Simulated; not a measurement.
# Bands of Ga₂Se₃ along high-symmetry lines

A single layer of Ga₂Se₃ with a hexagonal cell, 6.3 Å from its lowest to its highest nuclei; a = 3.842 Å in the plane. The bands below were taken from a PBE calculation with spin–orbit coupling by the program (a plane-wave cutoff of 420 eV and 9 × 9 × 1 k-points). Dots are the computed points. Zero is the top of the valence band.

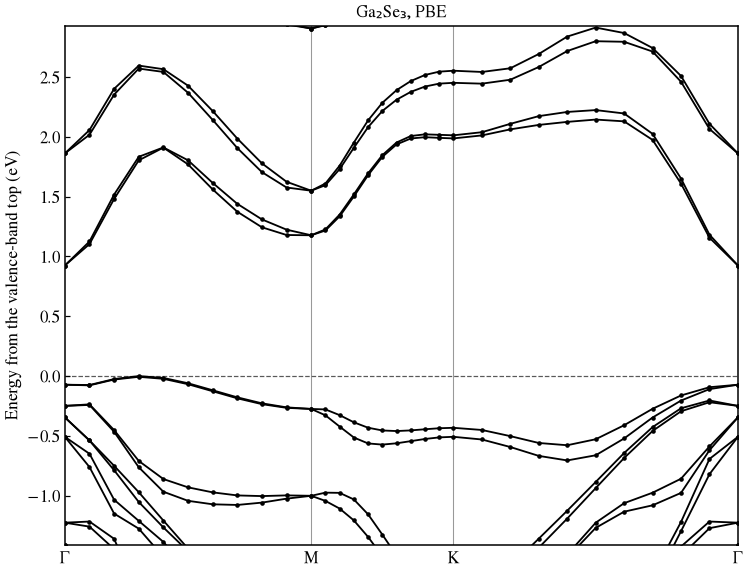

On the lines shown, the highest filled state is between Γ and M (about 30 % of the way from Γ), the lowest empty one at Γ. That makes an indirect gap of 0.92 eV. Vertical transitions start at 1.00 eV, at Γ. Gaps from PBE tend to fall short of measured ones, often by a third or more.

Cost of the run (SCF and bands, PBE, spin-orbit, Ga2Se3, 5 atoms, k-mesh 9×9×1, cutoff 420 eV): 2.1 min of wall time on 4 threads of Arm Neoverse V1, shared host.
